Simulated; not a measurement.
**AlClFH3Si: rigid scan of one bond length in Python**

A script is to give a rigid scan of one bond length; the system is AlClFH3Si. SMILES: F[SiH2][AlH][Cl].

All numbers are computed with an electronic-structure code, driven from Python. Level of theory: B3LYP/6-31G*.

## 1. Starting point

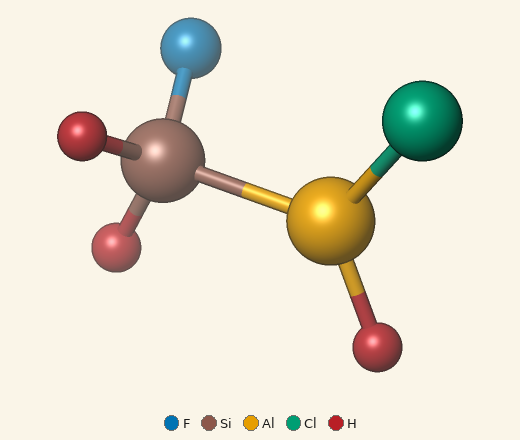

The structure that the script starts from, seen from a chosen angle (fluorine blue, silicon brown, aluminium amber, chlorine teal, hydrogen red).

No structure file is read: the coordinates are typed or built in the script.

## 2. The code

The input, run_scan.py:

```python
import dft
from ase import Atoms
import matplotlib.pyplot as plt
import numpy as np

BASIS = "6-31G*"
XC = "b3lyp"

atoms = Atoms(["F", "Si", "Al", "Cl", "H", "H", "H"], positions=[
    [-1.9597, 0.6558, 0.685],
    [-0.3776, 0.9356, 0.3319],
    [0.5717, -1.1151, -0.3055],
    [-0.0858, -2.2011, -2.0567],
    [-0.2357, 1.8926, -0.7892],
    [0.3055, 1.4775, 1.5258],
    [1.8428, -1.7134, 0.5631],
])
mol = dft.Crystal.molecule_from_ase(atoms)

symbols = [site.symbol for site in mol.cartesian_sites]
start = np.array([site.position_ang for site in mol.cartesian_sites])
axis = (start[6] - start[2]) / np.linalg.norm(start[6] - start[2])
moving = [6]
lengths, energies = [1.453, 1.52, 1.586, 1.652, 1.718, 1.784, 1.85, 1.949], []
for length in lengths:
    xyz = start.copy()
    xyz[moving] += (length - np.linalg.norm(start[6] - start[2])) * axis
    point = dft.Crystal.molecule()
    for symbol, place in zip(symbols, xyz):
        point = point.atom(symbol, place.tolist())
    calculation = point.calculation().basis(gaussian=BASIS).functional(XC)
    rep = calculation.run(threads=1).report
    energies.append(rep["free_energy_ev"])
    print(f"r = {length:6.3f} A  E = {energies[-1]:.5f} eV  <S^2> = {abs(rep['mean_field']['state']['spin_squared']):.3f}")

fit = np.polynomial.Polynomial.fit(lengths, np.array(energies) - min(energies), 4).convert()
roots = [r.real for r in fit.deriv().roots() if abs(r.imag) < 1e-9 and fit.deriv(2)(r.real) > 0]
r_e = min(roots, key=lambda r: abs(r - lengths[int(np.argmin(energies))]))
print(f"minimum of the fit at {r_e:.4f} A, force constant {fit.deriv(2)(r_e):.2f} eV/A^2")
plt.figure(figsize=(4.5, 3))
plt.plot(lengths, np.array(energies) - min(energies), "o-")
plt.xlabel("bond length (A)")
plt.ylabel("E - E(min) (eV)")
plt.tight_layout()
plt.savefig("scan.png", dpi=100)
```

## 3. The calls as engine input

The package turns the script's settings into the engine's input (first run):

```yaml
crystal:
  periodic: [false, false, false]
  atoms:
    - { symbol: F, position_ang: [-1.9597, 0.6558, 0.685] }
    - { symbol: Si, position_ang: [-0.3776, 0.9356, 0.3319] }
    - { symbol: Al, position_ang: [0.5717, -1.1151, -0.3055] }
    - { symbol: Cl, position_ang: [-0.0858, -2.2011, -2.0567] }
    - { symbol: H, position_ang: [-0.2357, 1.8926, -0.7892] }
    - { symbol: H, position_ang: [0.3055, 1.4775, 1.5258] }
    - { symbol: H, position_ang: [1.6898840037633969, -1.6414232550166317, 0.45860559804019085] }
basis:
  gaussian:
    orbitals: "6-31G*"
hamiltonian:
  xc: b3lyp
```

## 4. Running it

On the command line:

```bash
$ python run_scan.py
```

The program printed:

```text
r =  1.453 A  E = -29765.68644 eV  <S^2> = 0.000
r =  1.520 A  E = -29765.80057 eV  <S^2> = 0.000
r =  1.586 A  E = -29765.83542 eV  <S^2> = 0.000
r =  1.652 A  E = -29765.81108 eV  <S^2> = 0.000
r =  1.718 A  E = -29765.74154 eV  <S^2> = 0.000
r =  1.784 A  E = -29765.63788 eV  <S^2> = 0.000
r =  1.850 A  E = -29765.50888 eV  <S^2> = 0.000
r =  1.949 A  E = -29765.28269 eV  <S^2> = 0.000
minimum of the fit at 1.5892 A, force constant 13.45 eV/A^2
```

It took 22 s on 1 thread of Arm Neoverse V1, shared host; peak memory 0.25 GiB.

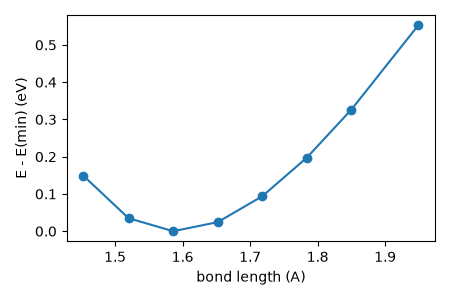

scan.png, as the script drew it.

## 5. What changed from run to run

The engine's inputs for some of the other runs:

Run 2, against run 1:

```diff
@@ -10 +10 @@
-    - { symbol: H, position_ang: [1.6898840037633969, -1.6414232550166317, 0.45860559804019085] }
+    - { symbol: H, position_ang: [1.7414451381420255, -1.6656928063491259, 0.49383964832834826] }
```

Run 3, against run 1:

```diff
@@ -10 +10 @@
-    - { symbol: H, position_ang: [1.6898840037633969, -1.6414232550166317, 0.45860559804019085] }
+    - { symbol: H, position_ang: [1.7922367033508242, -1.6896001255721802, 0.5285478172689213] }
```

Run 5, against run 1:

```diff
@@ -10 +10 @@
-    - { symbol: H, position_ang: [1.6898840037633969, -1.6414232550166317, 0.45860559804019085] }
+    - { symbol: H, position_ang: [1.8938198337684211, -1.7374147640182884, 0.5979641551500673] }
```

## 6. Run by run

One row for each of the 8 runs:

```tsv
run	distance (Å)	energy from run 3 (eV)	SCF cycles	CPU time (s)
1	1.45	0.1490	16	2.6
2	1.52	0.0348	16	2.6
3	1.59	0.0000	16	2.5
4	1.65	0.0243	16	2.5
5	1.72	0.0939	16	2.5
6	1.78	0.1975	16	2.5
7	1.85	0.3265	16	2.6
8	1.95	0.5527	17	2.7
```

## 7. What came out

| quantity | value |
| --- | --- |
| bond length at the fit's minimum | 1.5892 Å |
| runs compared | 8 |
| range of energy | 0.553 eV |
| lowest point, distance (Å) | 1.59 |

**Reading.** The curve has its lowest point inside the range, at 1.59. The ends stand 0.149 and 0.553 eV above it. The distance scanned is the script's pair 2, 6. What to keep in mind:
- The rest of the molecule is held rigid at a force-field or estimated start geometry, and the basis set is modest; single-reference methods fail as a bond breaks.
- b3lyp holds the VWN-RPA fit, as in Gaussian; the form of ORCA and Turbomole is b3lyp5.
- The orbitals are restricted, so S² is zero by construction.
